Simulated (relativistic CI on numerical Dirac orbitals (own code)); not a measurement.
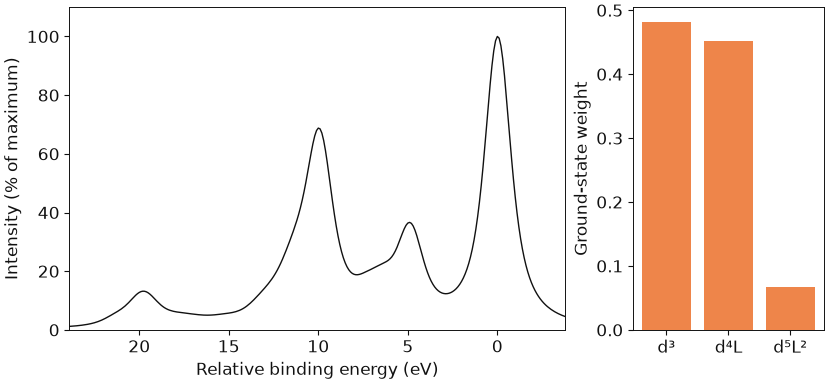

3s photoemission of nominal Mn⁴⁺ (d³) with Δ = 3.1, U_dd = 5.9, U_pd = 6.9, 10Dq = 1.15 (ligand 0.8), V(eg) = 2.35, V(t2g) = −1.26 eV, final-state hopping scaled by 1. Charge-transfer multiplet model of a cubic metal–ligand cluster, up to 2 ligand holes (L), atomic integrals computed for Dirac–Coulomb–Breit ions and scaled by 0.8, 300 K, Voigt broadening (Lorentzian 1.4 eV, Gaussian 0.8 eV). Energies are counted from the highest peak in the lower part of the range.

Question: What does the figure show?

Answer: The main maxima lie at 0.0 eV (100), 4.9 eV (37), 10.0 eV (69) and 19.8 eV (13), heights in % of the largest. The ground state is 48 % d³, 45 % d⁴L and 7 % d⁵L², with 3.59 d electrons and S = 1.50.

Limits of the model: exchange splitting of an s hole is too large without intra-shell correlation.
